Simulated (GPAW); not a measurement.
## Property calculation, with input and output: AlNH₄

System: AlNH₄, SMILES [NH2][AlH2].
Method: revPBE/plane waves, scalar-relativistic datasets (GPAW 26.7.0).

The atoms were displaced at random from an optimised geometry.

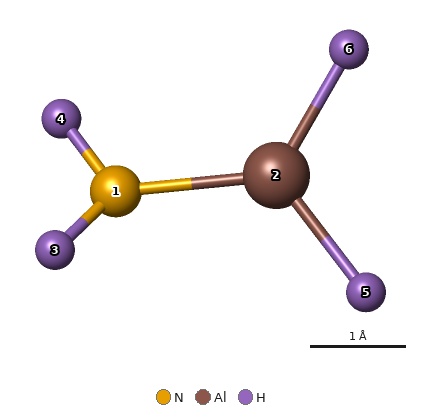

**Figure 1.** The structure (ball-and-stick view, seen at a tilt; atoms are numbered from 1 in the order of the input). Sticks mark near contacts.

### Input file (mol_sp.py)
```python
from ase import Atoms
from gpaw import GPAW, PW

system = Atoms('NAlHHHH',
    positions=[[ -0.012128,  -0.947991,   0.022305],
               [ -0.079459,   0.769070,  -0.076446],
               [  0.684383,  -1.549380,  -0.471070],
               [ -0.428167,  -1.488766,   0.855601],
               [  0.102208,   1.557232,  -1.435058],
               [ -0.197133,   1.731832,   1.111539]])
system.set_cell([13.0, 13.0, 13.0])
system.center()

gpaw_calc = GPAW(mode=PW(450),
                 nbands='150%',
                 random=True,
                 maxiter=80,
                 xc='revPBE',
                 txt='mol.txt')
system.calc = gpaw_calc

energy = system.get_potential_energy()
print(f'Energy                  {energy:.5f} eV')
```

Machine: 1 thread of AMD EPYC (Zen 5), 16 GiB of memory available, shared host.

Command:
```bash
python3 mol_sp.py
```

### Output
```
Energy                  -23.95793 eV
```

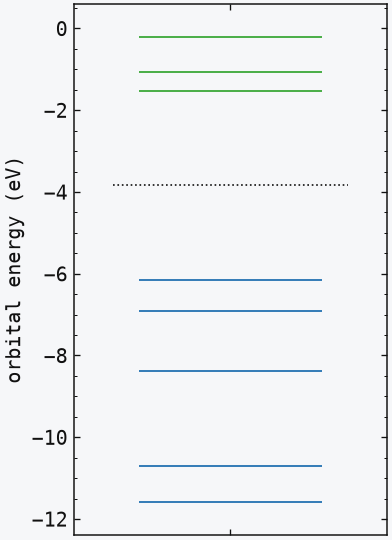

**Figure 2.** Orbital energies near the frontier; the dotted line parts filled from empty levels, and levels within 0.02 eV of each other stand side by side. Highest filled −6.15 eV, lowest empty −1.53 eV, 4.62 eV apart.

### Results in brief

```json
{"quantity": "outcome", "value": "converged"}
{"quantity": "energy relative to the program's reference atoms", "value": "−23.9579 eV"}
{"quantity": "HOMO", "value": "−6.15 eV"}
{"quantity": "LUMO", "value": "−1.53 eV"}
{"quantity": "dipole moment", "value": "1.81 D"}
{"quantity": "wall time", "value": "17 s"}
{"quantity": "peak memory", "value": "0.58 GiB"}
```

Settings noted for this run: nbands set to 150%; random set to true.
